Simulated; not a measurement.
HCl···C₂H₃F

```xyz
8

Cl   -1.4739   -2.0478    1.3690
C    -0.0316    0.3297   -0.8695
H     0.2239   -0.4798   -1.5394
H    -0.9502    0.8796   -1.0309
C     0.8020    0.6478    0.1041
F     0.5572    1.6438    0.9516
H     1.7424    0.1504    0.3162
H    -0.8697   -1.1237    0.6989
```

The product side of a reaction path; geometry: PBE0-D4/def2-TZVP.

The calculation used RKS PBE0-D4/def2-TZVPP.

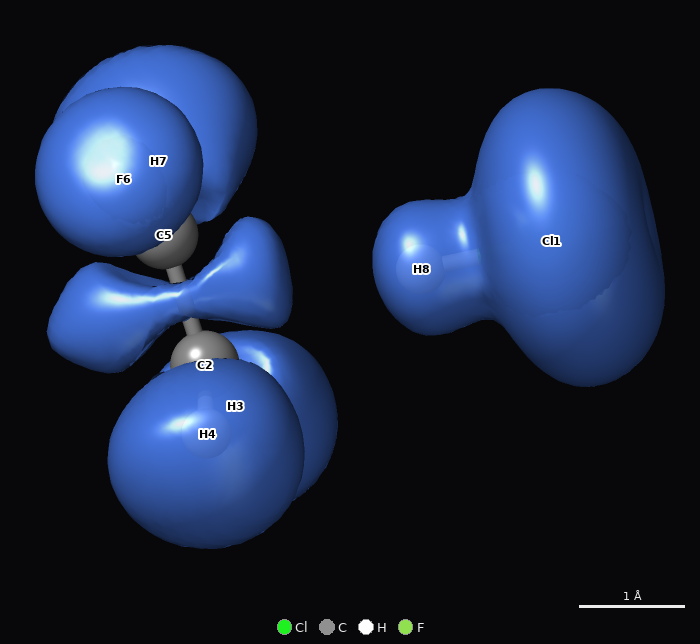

Figure 1. Isosurface of the electron localisation function at 0.75 (blue), seen at a tilt. Core shells and regions of very low density are left out.

Q: Identify the bonds, lone pairs and shells in this picture.

A: At this value the surface marks out one region between bonded C–C atoms (shared pairs), three regions around hydrogen nuclei, one region on F in which the atom's valence shell and bonds are merged and one joined region spread over several atoms (Cl, H), in which their bonds and any lone pairs are merged. Profiles from the grid: C2···H8 (2.30 Å): the ELF dips to about 0.10 between them. C–C (1.32 Å): the ELF peaks at about 0.95 between the atoms; a multiple bond.

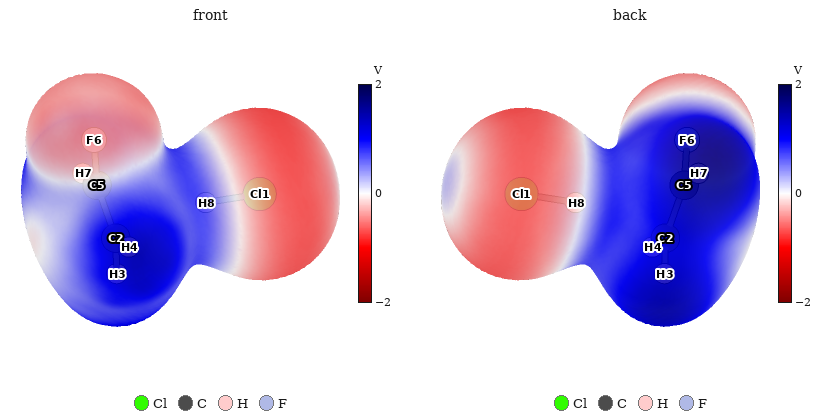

Figure 2. The molecular electrostatic potential painted on the density surface at 0.002 e/bohr³, seen from the front and from behind; the colour scale runs from red (negative) to blue (positive).

Q: Where is the surface potential most negative and most positive?

A: The most negative region (about −0.7 V) lies over Cl1, the most positive (about +1.6 V) over H7. Cl1 shows a σ-hole: about +0.2 V at the tip opposite its bond, against about −0.6 V on its flanks.

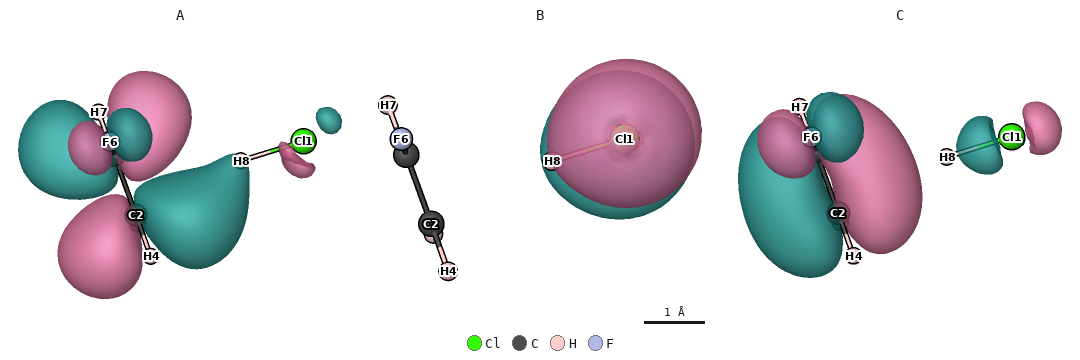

Figure 3. Three frontier orbitals at ±0.1 Å⁻³ᐟ² (teal and pink are the two phases), in no order.

Q: Order the three orbitals by energy and name them.

A: B is the HOMO−1 (−9.09 eV). Its weight (Hirshfeld) is mainly on Cl1 (about 95 %); largely a lone pair of Cl1. C is the HOMO (−8.32 eV). Its weight (Hirshfeld) is mainly on C2 (about 40 %), C5 (about 30 %) and F6 (about 15 %); π-bonding across C2–C5. A is the LUMO (−0.44 eV). It lies mainly on C5 (about 40 %), C2 (about 30 %) and F6 (about 5 %); π-antibonding (π*) across C5–C2.

Q: What is the HOMO–LUMO gap?

A: 7.88 eV between the orbital energies.

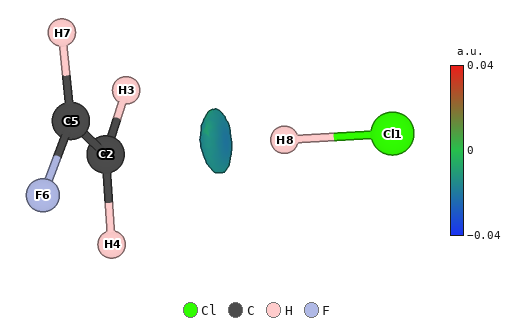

Figure 4. Non-covalent interaction (NCI) plot: the surface where the reduced density gradient is 0.5, for densities under 0.05 a.u., coloured by sign(λ₂)ρ; seen from one side.

Q: Identify the weak interactions.

A: Between H8 on one side and C2 on the other: a weakly attractive contact (blue-green).

Time and hardware: the PBE0-D4/def2-TZVPP run behind this (8 atoms in its input) took 2.4 s (wall time) on 2 threads of Arm Neoverse V2. The command was `dft run in.yaml --threads 2 --pin off --events-out ev --progress --plain --max-ram 4352MiB`. The host was shared, so the time is rough. The program was a development build.
